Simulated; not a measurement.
# What CdTe (model cell, started as CsCl type) distorts into, part 2 of 3

Which phase does CdTe (model cell, started as CsCl type) fall into along its unstable mode, and how much energy does it gain?

DFT PBEsol, scalar-relativistic, plane waves, PAW; PAW set soft_1.

So far, highest frequency on the path or at a solved wavevector (cm⁻¹): step 2 (phonons on a q mesh) 101. Also lowest frequency on the path (cm⁻¹): step 2 -127.

The structure was built from a prototype and need not be the compound's stable phase.

### 4. The mode frozen in, largest atomic shift 0.6 Å

The atoms are moved along the unstable eigenvector, the largest shift by 0.6 Å, with the cell fixed.

Input file input.yaml:

```yaml
crystal:
  lattice:
    - [-3.6994017959, 0.0, 0.0]
    - [0.0, -3.6994017959, -3.6994017959]
    - [0.0, -3.6994017959, 3.6994017959]
  atoms:
    - { symbol: Cd, position: [0.0, 0.5, 0.5] }
    - { symbol: Cd, position: [0.0, 1.0, 1.0] }
    - { symbol: Te, position: [0.3378116157, 0.0, 0.5] }
    - { symbol: Te, position: [0.6621883843, 0.5, 0.0] }
kpoints:
  mp_grid: { grid: [12, 8, 8] }
hamiltonian:
  xc: pbesol
  pseudopotentials: { kind: paw, paw: { folder: soft_1 }, xc_functional: pbe }
scf:
  occupations: { method: methfessel_paxton, width: 0.2 }
output:
  forces: true
  stress: true
  eigenvalues: true
```

On the command line:

```
$ dft run input.yaml --threads 4 --pin off --max-ram 10240MiB --backend cpu --events-out ev --progress --plain --runs-dir out
```

Numbers of over 12 decimals in the logs are rounded to 6 here.

Output:

```text
[...]
Crystal: 4 atoms, lattice volume = 101.257 Å³
Basis set: ecut = 420 eV, 2013 PW (Γ), exchange–correlation on 50×72×72 points (8 copies of the dense FFT grid, shifted against one another)
Bands: 44, of which v1, the nominal top of the filled ones, is band 36 counted from 1 (35 counted from 0)
Symmetry: 16 space group operations
[...]
k-points: 105 of 768
[...]
k-point 0: bands = [... 32 lower, 9.8550, 10.8977, 10.8977, 11.0373, 12.4359, 12.8368, 16.4141, 17.2552, ... 4 higher]
  k-point 1: bands = [... 32 lower, 9.9795, 10.3717, 10.7107, 11.6646, 12.4458, 13.3041, 16.3568, 17.4960, ... 4 higher]
  k-point 2: bands = [... 32 lower, 9.0572, 10.2344, 11.5431, 11.9411, 12.4709, 14.4355, 16.2977, 17.6398, ... 4 higher]
  k-point 104: bands = [... 32 lower, 8.2009, 8.2009, 8.5380, 8.5380, 14.9355, 14.9355, 17.9679, 17.9679, ... 4 higher]
[key lines of the parts left out:]
SCF converged after 8 iterations
Free energy (F): -30171.925907 eV
Fermi energy:    12.149882 eV
P = ⅓ Tr σ = 3.1687 GPa (31.687 kbar)
```

It took 6.7 s on 4 threads of Arm Neoverse V1, shared host; peak memory 0.61 GiB.

Numbers from this step:

* pressure: 3.169 GPa
* energy from the undistorted cell: -198.7 meV/atom

The energy, extrapolated to zero smearing, is -198.68 meV/atom against the undistorted cell.

The run ends at a pressure of 3.17 GPa, with forces up to 0.12 eV/Å.

### 5. Energy along the mode, all amplitudes (two of the runs are shown above)

An imaginary frequency means negative curvature, so the energy should fall and then rise again as anharmonic terms take over.

Numbers from this step:

| Quantity | Value |
| --- | --- |
| depth at the lowest point sampled | 198.7 meV/atom |
| largest atomic shift at that point | 0.6 Å |

Energy from the parent against largest atomic shift:

| largest atomic shift (Å) | energy from the parent (meV/atom) |
| --- | --- |
| 0.000 | 0 |
| 0.040 | -2.9 |
| 0.080 | -10.8 |
| 0.140 | -31.6 |
| 0.220 | -72.0 |
| 0.320 | -122 |
| 0.450 | -171 |
| 0.600 | -199 |

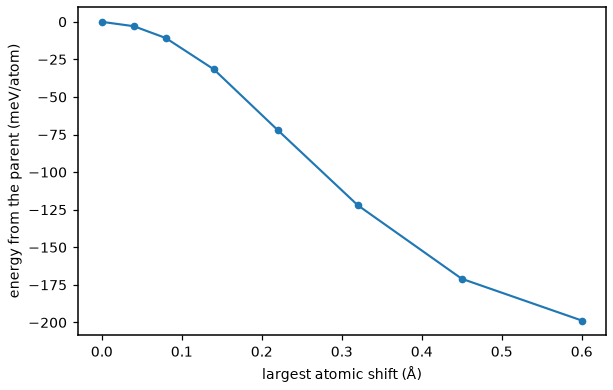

Energy from the parent, plotted against largest atomic shift.

Displacement at unit largest shift by atom:

| atom | x (Å) | y (Å) | z (Å) | size |
| --- | --- | --- | --- | --- |
| Cd1 | 0.00 | 0.00 | 0.00 | 0.00 |
| Cd2 | 0.00 | 0.00 | 0.00 | 0.00 |
| Te3 | 1.00 | 0.00 | 0.00 | 1.00 |
| Te4 | -1.00 | 0.00 | 0.00 | 1.00 |

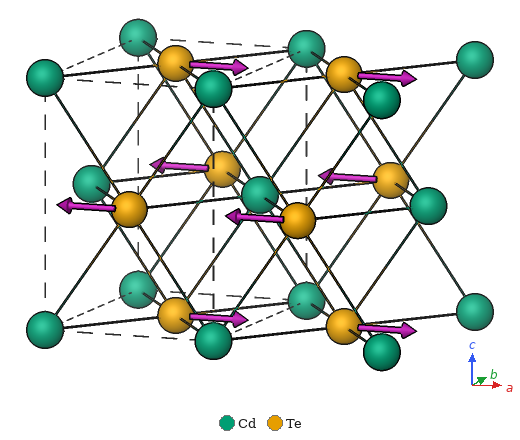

Displacement at unit largest shift as arrows, the longest 1 Å. 2×1×1 cells are drawn. Some periodic images of atoms are drawn too.

The lowest of the steps tried is the last one, at 0.6 Å, 199 meV/atom below the parent; the bottom of the well need not coincide with a step.

### 6. Relaxation from the frozen mode

Starting from the lowest point found, all atoms and the cell are let go, so that strain and other modes of the same symmetry can join in.

Edit input.yaml of step 4 so:

```diff
@@ -21 +21,10 @@
   eigenvalues: true
+  write_density: true
+  write_potential: true
+  elf: true
+  volumetric_format: npy
+relax:
+  adjacent_minimum: "off"
+  f_tol: 0.002
+  max_steps: 120
+  cell: { stress_tol: 0.03 }
```

Output:

```text
[...]
Crystal: 4 atoms, lattice volume = 101.257 Å³
Basis set: ecut = 420 eV, 2013 PW (Γ), exchange–correlation on 50×72×72 points (8 copies of the dense FFT grid, shifted against one another)
Bands: 44, of which v1, the nominal top of the filled ones, is band 36 counted from 1 (35 counted from 0)
Symmetry: 16 space group operations
[...]
k-points: 105 of 768
[...]
SCF iter   1: F=—  HF=-30172.048334 eV  |F-HF|=—  |Δ(HF+E_count)|=         —  Δρ=2.18e-2  dr2=3.94e-1  ethr=3.10e-3  ⟨swp⟩=10.0  Hψ=20161  notcnv=0
[...]
SCF iter   8: F=-30171.925907 eV  HF=-30171.925907 eV  |F-HF|=1.15e-9  |Δ(HF+E_count)|=   1.90e-7  S|Δr|=    0.00e0  Δρ=5.25e-6  dr2=2.53e-8  ethr=1.39e-10  ⟨swp⟩=14.5  Hψ=35898  notcnv=0
SCF 1 converged in 8 iterations: F = -30171.925907 eV  dr2 = 2.53e-8
[...]
relax step   1: F+E_penalty+E_count = -30171.92590662 eV  Δ(F+E_penalty+E_count) = +0.000e0 eV  max|allowed force component| = 1.183e-1 eV/Å  Δτ_max = 0.0000 Å  P = +3.169 GPa  Ω = 101.257 Å³  (8 SCF iters, dr2 threshold 1.00e-7 eV, accepted)
Crystal: 4 atoms, lattice volume = 110.951 Å³
Basis set: ecut = 420 eV, 2133 PW (Γ), exchange–correlation on 50×72×72 points (8 copies of the dense FFT grid, shifted against one another)
[...]
SCF iter   7: F=-30172.033053 eV  HF=-30172.033053 eV  |F-HF|=9.19e-9  |Δ(HF+E_count)|=   1.17e-7  S|Δr|=    0.00e0  Δρ=6.86e-6  dr2=6.99e-8  ethr=5.56e-10  ⟨swp⟩=11.6  Hψ=33146  notcnv=0
SCF 2 converged in 7 iterations: F = -30172.033053 eV  dr2 = 6.99e-8
relax step   2: F+E_penalty+E_count = -30172.03305270 eV  Δ(F+E_penalty+E_count) = -1.071e-1 eV  max|allowed force component| = 6.120e-2 eV/Å  Δτ_max = 0.0993 Å  P = -0.663 GPa  Ω = 110.951 Å³  energy of the carried Pulay correction = -1.816e-3 eV  (7 SCF iters, dr2 threshold 4.00e-7 eV, accepted)
Crystal: 4 atoms, lattice volume = 112.556 Å³
Basis set: ecut = 420 eV, 2181 PW (Γ), exchange–correlation on 50×72×72 points (8 copies of the dense FFT grid, shifted against one another)
[...]
SCF iter   6: F=-30172.096279 eV  HF=-30172.096279 eV  |F-HF|=5.98e-8  |Δ(HF+E_count)|=   2.42e-7  S|Δr|=    0.00e0  Δρ=9.58e-6  dr2=1.63e-7  ethr=5.56e-10  ⟨swp⟩=12.2  Hψ=34373  notcnv=0
SCF 3 converged in 6 iterations: F = -30172.096279 eV  dr2 = 1.63e-7
relax step   3: F+E_penalty+E_count = -30172.09627888 eV  Δ(F+E_penalty+E_count) = -6.323e-2 eV  max|allowed force component| = 2.650e-2 eV/Å  Δτ_max = 0.0123 Å  P = -0.659 GPa  Ω = 112.556 Å³  energy of the carried Pulay correction = -2.091e-3 eV  (6 SCF iters, dr2 threshold 4.00e-7 eV, accepted)
[... from here on, the SCF cycles and remarks between the steps are left out ...]
relax step   4: F+E_penalty+E_count = -30172.18176531 eV  Δ(F+E_penalty+E_count) = -8.549e-2 eV  max|allowed force component| = 1.476e-1 eV/Å  Δτ_max = 0.0084 Å  P = -0.390 GPa  Ω = 113.872 Å³  energy of the carried Pulay correction = -2.312e-3 eV  (6 SCF iters, dr2 threshold 4.00e-7 eV, accepted)
relax step   5: F+E_penalty+E_count = -30172.28457804 eV  Δ(F+E_penalty+E_count) = -1.028e-1 eV  max|allowed force component| = 1.292e-1 eV/Å  Δτ_max = 0.0562 Å  P = -0.364 GPa  Ω = 112.854 Å³  energy of the carried Pulay correction = -2.142e-3 eV  (7 SCF iters, dr2 threshold 4.00e-7 eV, accepted)
relax step   6: F+E_penalty+E_count = -30172.34546639 eV  Δ(F+E_penalty+E_count) = -6.089e-2 eV  max|allowed force component| = 2.589e-1 eV/Å  Δτ_max = 0.0892 Å  P = -0.683 GPa  Ω = 109.966 Å³  energy of the carried Pulay correction = -1.644e-3 eV  (7 SCF iters, dr2 threshold 4.00e-7 eV, accepted)
relax step   7: F+E_penalty+E_count = -30172.35445110 eV  Δ(F+E_penalty+E_count) = -8.985e-3 eV  max|allowed force component| = 6.187e-2 eV/Å  Δτ_max = 0.0490 Å  P = -0.262 GPa  Ω = 110.923 Å³  energy of the carried Pulay correction = -1.811e-3 eV  (7 SCF iters, dr2 threshold 4.00e-7 eV, accepted)
relax step   8: F+E_penalty+E_count = -30172.35643565 eV  Δ(F+E_penalty+E_count) = -1.985e-3 eV  max|allowed force component| = 1.733e-2 eV/Å  Δτ_max = 0.0183 Å  P = +0.011 GPa  Ω = 109.687 Å³  energy of the carried Pulay correction = -1.594e-3 eV  (6 SCF iters, dr2 threshold 2.39e-7 eV, accepted)
relax step   9: F+E_penalty+E_count = -30172.35597622 eV  Δ(F+E_penalty+E_count) = +4.594e-4 eV  max|allowed force component| = 7.062e-3 eV/Å  Δτ_max = 0.0015 Å  P = +0.186 GPa  Ω = 109.584 Å³  energy of the carried Pulay correction = -1.576e-3 eV  (6 SCF iters, dr2 threshold 4.90e-8 eV, rejected (line search))
relax step  10: F+E_penalty+E_count = -30172.35670717 eV  Δ(F+E_penalty+E_count) = -2.715e-4 eV  max|allowed force component| = 2.063e-4 eV/Å  Δτ_max = 0.0031 Å  P = +0.003 GPa  Ω = 109.866 Å³  energy of the carried Pulay correction = -1.626e-3 eV  (9 SCF iters, accepted)
relax step  11: F+E_penalty+E_count = -30172.41106793 eV  Δ(F+E_penalty+E_count) = -5.436e-2 eV  max|allowed force component| = 1.416e-3 eV/Å  Δτ_max = 0.0000 Å  P = +0.876 GPa  Ω = 109.866 Å³  stress off target by 2.41e0 GPa  SCF on the basis re-selected at this cell (its energy is not comparable with the rows above)  (9 SCF iters)
relax step  12: F+E_penalty+E_count = -30172.44139628 eV  Δ(F+E_penalty+E_count) = -3.033e-2 eV  max|allowed force component| = 6.604e-3 eV/Å  Δτ_max = 0.0077 Å  P = +0.742 GPa  Ω = 110.791 Å³  energy of the carried Pulay correction = -1.655e-4 eV  (6 SCF iters, dr2 threshold 4.00e-7 eV, accepted)
relax step  13: F+E_penalty+E_count = -30172.47843980 eV  Δ(F+E_penalty+E_count) = -3.704e-2 eV  max|allowed force component| = 1.197e-2 eV/Å  Δτ_max = 0.0144 Å  P = +0.420 GPa  Ω = 112.551 Å³  energy of the carried Pulay correction = -4.787e-4 eV  (6 SCF iters, dr2 threshold 4.00e-7 eV, accepted)
relax step  14: F+E_penalty+E_count = -30172.51581452 eV  Δ(F+E_penalty+E_count) = -3.737e-2 eV  max|allowed force component| = 2.859e-2 eV/Å  Δτ_max = 0.0136 Å  P = +0.808 GPa  Ω = 113.009 Å³  energy of the carried Pulay correction = -5.404e-4 eV  (6 SCF iters, dr2 threshold 4.00e-7 eV, accepted)
relax step  15: F+E_penalty+E_count = -30172.54189234 eV  Δ(F+E_penalty+E_count) = -2.608e-2 eV  max|allowed force component| = 1.056e-2 eV/Å  Δτ_max = 0.0209 Å  P = +0.089 GPa  Ω = 116.058 Å³  energy of the carried Pulay correction = -1.066e-3 eV  (6 SCF iters, dr2 threshold 4.00e-7 eV, accepted)
relax step  16: F+E_penalty+E_count = -30172.55405157 eV  Δ(F+E_penalty+E_count) = -1.216e-2 eV  max|allowed force component| = 8.584e-3 eV/Å  Δτ_max = 0.0140 Å  P = +0.092 GPa  Ω = 116.991 Å³  energy of the carried Pulay correction = -1.206e-3 eV  (5 SCF iters, dr2 threshold 4.00e-7 eV, accepted)
relax step  17: F+E_penalty+E_count = -30172.55423603 eV  Δ(F+E_penalty+E_count) = -1.845e-4 eV  max|allowed force component| = 3.446e-3 eV/Å  Δτ_max = 0.0055 Å  P = -0.007 GPa  Ω = 117.554 Å³  energy of the carried Pulay correction = -1.300e-3 eV  (5 SCF iters, dr2 threshold 4.89e-8 eV, accepted)
relax step  18: F+E_penalty+E_count = -30172.55425145 eV  Δ(F+E_penalty+E_count) = -1.542e-5 eV  max|allowed force component| = 2.520e-4 eV/Å  Δτ_max = 0.0007 Å  P = -0.001 GPa  Ω = 117.493 Å³  energy of the carried Pulay correction = -1.289e-3 eV  (5 SCF iters, dr2 threshold 7.42e-10 eV, accepted)
relax step  19: F+E_penalty+E_count = -30172.56487282 eV  Δ(F+E_penalty+E_count) = -1.062e-2 eV  max|allowed force component| = 1.021e-3 eV/Å  Δτ_max = 0.0000 Å  P = +0.195 GPa  Ω = 117.493 Å³  stress off target by 5.59e-1 GPa  SCF on the basis re-selected at this cell (its energy is not comparable with the rows above)  (7 SCF iters)
relax step  20: F+E_penalty+E_count = -30172.57066777 eV  Δ(F+E_penalty+E_count) = -5.795e-3 eV  max|allowed force component| = 1.483e-3 eV/Å  Δτ_max = 0.0103 Å  P = +0.125 GPa  Ω = 118.508 Å³  energy of the carried Pulay correction = -1.795e-4 eV  (5 SCF iters, dr2 threshold 4.00e-7 eV, accepted)
relax step  21: F+E_penalty+E_count = -30172.57612553 eV  Δ(F+E_penalty+E_count) = -5.458e-3 eV  max|allowed force component| = 1.672e-3 eV/Å  Δτ_max = 0.0196 Å  P = +0.078 GPa  Ω = 120.301 Å³  energy of the carried Pulay correction = -4.906e-4 eV  (6 SCF iters, dr2 threshold 3.76e-7 eV, accepted)
relax step  22: F+E_penalty+E_count = -30172.57647788 eV  Δ(F+E_penalty+E_count) = -3.523e-4 eV  max|allowed force component| = 2.699e-3 eV/Å  Δτ_max = 0.0043 Å  P = +0.013 GPa  Ω = 120.839 Å³  energy of the carried Pulay correction = -5.822e-4 eV  (5 SCF iters, dr2 threshold 3.00e-8 eV, accepted)
relax step  23: F+E_penalty+E_count = -30172.57649934 eV  Δ(F+E_penalty+E_count) = -2.146e-5 eV  max|allowed force component| = 1.438e-3 eV/Å  Δτ_max = 0.0038 Å  P = -0.005 GPa  Ω = 121.223 Å³  energy of the carried Pulay correction = -6.473e-4 eV  (6 SCF iters, dr2 threshold 3.62e-9 eV, accepted)
Basis set: ecut = 420 eV, 2379 PW (Γ), exchange–correlation on 80×64×64 points (8 copies of the dense FFT grid, shifted against one another)
[...]
SCF iter   6: F=-30172.576990 eV  HF=-30172.576990 eV  |F-HF|=7.28e-12  |Δ(HF+E_count)|=  2.91e-11  S|Δr|=    0.00e0  Δρ=7.51e-8  dr2=7.53e-12  ethr=1.00e-12  ⟨swp⟩=9.0  Hψ=24324  notcnv=0
SCF 24 converged in 6 iterations: F = -30172.576990 eV  dr2 = 7.53e-12
relax step  24: F+E_penalty+E_count = -30172.57699025 eV  Δ(F+E_penalty+E_count) = -4.909e-4 eV  max|allowed force component| = 1.499e-3 eV/Å  Δτ_max = 0.0000 Å  P = -0.010 GPa  Ω = 121.223 Å³  stress off target by 1.62e-2 GPa  SCF on the basis re-selected at this cell (its energy is not comparable with the rows above)  (6 SCF iters)
[...]
SCF converged after 6 iterations
[...]
Free energy (F): -30172.576990 eV
[...]
Internal energy: -30172.577412 eV  (E = F + TS)
E sigma→0 (E₀):  -30172.577096 eV
Entropy (-TS):   0.000422 eV (0.105 meV/atom)
Fermi energy:    9.473354 eV
Step filling:    the computed levels leave a gap of 0.5082 eV = 2.5 smearing widths at the electron count; against every level under it full and every level over it empty, smearing changes F+E_penalty+E_count by +0.087 meV and its σ→0 estimate by -0.018 meV
[...]
--- Forces (eV/Å), atoms counted from 1 ---
  atom   1  Cd     0.00000000    -0.00000000     0.00000000
  atom   2  Cd    -0.00000000     0.00000000    -0.00000000
  atom   3  Te     0.00149941    -0.00000000     0.00000000
  atom   4  Te    -0.00149941     0.00000000     0.00000000
  max |Σ_I F_I| component: 6.94e-18 eV/Å
--- Stress (GPa, compression-positive) ---
       -0.016211      -0.000000       0.000000
       -0.000000      -0.007387      -0.000000
        0.000000      -0.000000      -0.007387
  P = ⅓ Tr σ = -0.0103 GPa (-0.103 kbar)
--- Band table (eV; the first three rows and the last of 105) ---
  k-point 0: bands = [... 32 lower, 6.5429, 8.4476, 9.1789, 9.1789, 9.6871, 10.0932, 11.6344, 13.0787, ... 4 higher]
  k-point 1: bands = [... 32 lower, 6.6548, 8.3500, 8.4258, 9.0979, 10.1540, 10.7574, 11.6142, 13.1938, ... 4 higher]
  k-point 2: bands = [... 32 lower, 6.9677, 7.4681, 7.9012, 8.8516, 10.8895, 11.5148, 11.9210, 13.5256, ... 4 higher]
  k-point 104: bands = [... 32 lower, 5.8747, 5.8747, 6.2225, 6.2225, 13.2664, 13.2664, 13.6360, 13.6360, ... 4 higher]
--- Relaxed structure (21 steps of the walk, 20 accepted, 3 SCFs on fresh bases) ---
  F+E_penalty+E_count = -30172.57699025 eV   max|allowed force component| = 1.499e-3 eV/Å   (the final SCF, on the basis selected at the relaxed cell)
  cell:  # Å, volume = 121.2228 Å³
    - [-5.691076, 0, 0]
    - [0, -3.263472, -3.263472]
    - [0, -3.263472, 3.263472]
  atoms:
    - { symbol: Cd, position: [7.0337999425989945e-19, 0.5, 0.5] }
    - { symbol: Cd, position: [7.033799942599019e-19, 1.0, 1.0] }
    - { symbol: Te, position: [0.304890, 0.0, 0.5] }
    - { symbol: Te, position: [0.695110, 0.5, 0.0] }
```

Wall time 3.2 min (4 threads); peak memory 0.74 GiB; 12 min of CPU time.

The steps of the relaxation (22 of 24):

| step | energy less that of the first step (eV) | largest force component (eV/Å) | pressure (GPa) | volume (Å³) |
| --- | --- | --- | --- | --- |
| 1 | 0.0000 | 0.1183 | 3.17 | 101.26 |
| 2 | -0.1071 | 0.0612 | -0.66 | 110.95 |
| 3 | -0.1704 | 0.0265 | -0.66 | 112.56 |
| 4 | -0.2559 | 0.1476 | -0.39 | 113.87 |
| 5 | -0.3587 | 0.1292 | -0.36 | 112.85 |
| 6 | -0.4196 | 0.2589 | -0.68 | 109.97 |
| 8 | -0.4305 | 0.0173 | 0.01 | 109.69 |
| 9 | -0.4301 | 0.0071 | 0.19 | 109.58 |
| 10 | -0.4308 | 0.0002 | 0.00 | 109.87 |
| 11* | -0.4852 | 0.0014 | 0.88 | 109.87 |
| 12 | -0.5155 | 0.0066 | 0.74 | 110.79 |
| 13 | -0.5525 | 0.0120 | 0.42 | 112.55 |
| 14 | -0.5899 | 0.0286 | 0.81 | 113.01 |
| 15 | -0.6160 | 0.0106 | 0.09 | 116.06 |
| 16 | -0.6281 | 0.0086 | 0.09 | 116.99 |
| 17 | -0.6283 | 0.0034 | -0.01 | 117.55 |
| 19* | -0.6390 | 0.0010 | 0.20 | 117.49 |
| 20 | -0.6448 | 0.0015 | 0.12 | 118.51 |
| 21 | -0.6502 | 0.0017 | 0.08 | 120.30 |
| 22 | -0.6506 | 0.0027 | 0.01 | 120.84 |
| 23 | -0.6506 | 0.0014 | -0.01 | 121.22 |
| 24* | -0.6511 | 0.0015 | -0.01 | 121.22 |

Relaxation steps marked * repeat the geometry before them on a plane-wave basis chosen anew for their cell, so energy and pressure can jump there. Other such steps can lie between the rows shown. Relaxation step 9 was tried and not accepted.

Forces are held to the 16 operations that the run works with; a distortion that breaks them can't arise in this run.

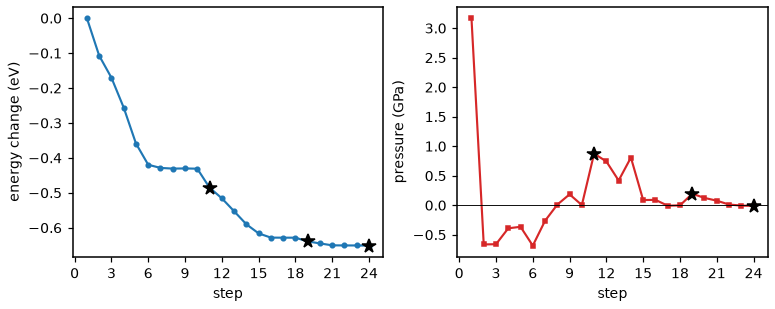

Energy and pressure along the relaxation. Stars mark steps on a basis chosen anew.

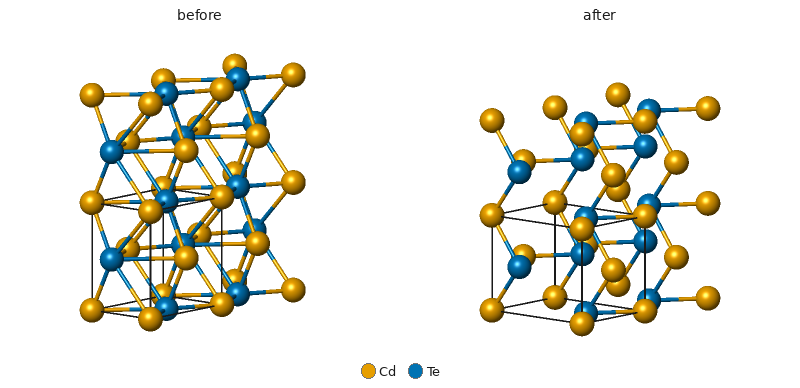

The structure before and after the relaxation, drawn at the same scale.

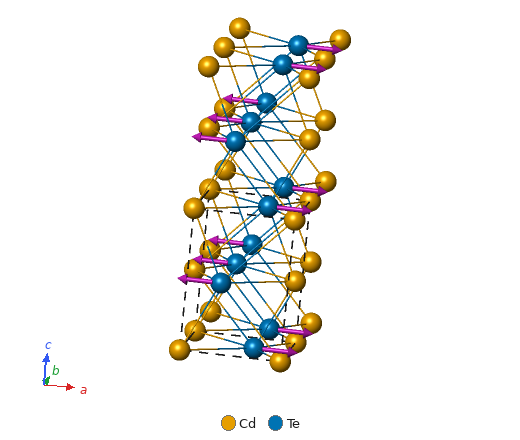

Displacements in the relaxation, exaggerated, measured against the changing cell; the longest in the cell stands for 0.19 Å. 1×2×2 cells are drawn. Some periodic images of atoms are drawn too.

| cell as run | before | after | change |
| --- | --- | --- | --- |
| a (Å) | 3.699 | 5.691 | +53.8 % |
| b (Å) | 5.232 | 4.615 | -11.8 % |
| c (Å) | 5.232 | 4.615 | -11.8 % |
| volume (Å³/atom) | 25.31 | 30.31 | +19.7 % |

The atoms that moved most (Å, as changes of fractional coordinates times the final cell):

| atom | dx | dy | dz | length |
| --- | --- | --- | --- | --- |
| Te4 | -0.187 | 0.000 | 0.000 | 0.187 |
| Te3 | 0.187 | 0.000 | 0.000 | 0.187 |

Final coordinates:

```xyz
4
Lattice="-5.6911 0.0000 0.0000 0.0000 -3.2635 -3.2635 0.0000 -3.2635 3.2635" Properties=species:S:1:pos:R:3 pbc="T T T"
Cd    0.0000   -3.2635    0.0000
Cd    0.0000   -6.5269    0.0000
Te   -1.7352   -1.6317    1.6317
Te   -3.9559   -1.6317   -1.6317
```

Numbers from this step:

```yaml
pressure: -0.01033 GPa
volume_per_atom: 30.31 Å³
gap_on_the_k_mesh: 0.5082 eV
```

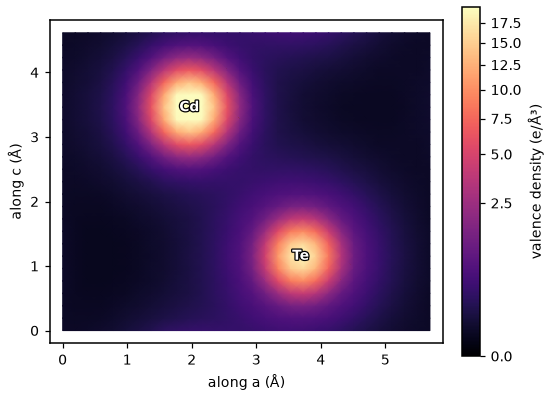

Valence density in the ac plane at fractional y = 0.000, with atoms of Cd and Te within 0.2 Å of it. It is the smooth field of the valence electrons, not physical close to the nuclei. The map starts off the cell's origin, so that atoms lie inside it. The colour scale is stretched toward low values.

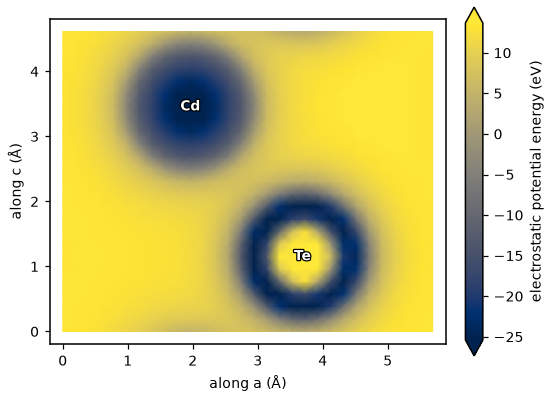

Electrostatic potential energy in the ac plane at fractional y = 0.000, with atoms of Cd and Te within 0.2 Å of it. With pseudopotentials it is smooth inside the atoms' cores, unlike the true potential. The map starts off the cell's origin, so that atoms lie inside it.

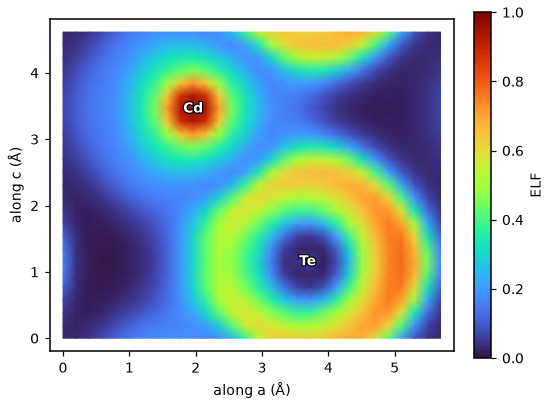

ELF in the ac plane at fractional y = 0.000, with atoms of Cd and Te within 0.2 Å of it. It is the smooth field of the valence electrons, not physical close to the nuclei. The map starts off the cell's origin, so that atoms lie inside it.

The distorted start has space group P4/nmm; the relaxation ends in P4/nmm.

(Part 2 of 3 ends here.)

[Logs are printed without paths, hosts, clocks, repeated set-up lines and the standing remarks that a program may print on its own settings, such as how far it seeks lower states.]

[Hosts, paths, dates, database ids (printed as entryN), source tags and the programs' standing remarks are cut or masked in the printed files.]
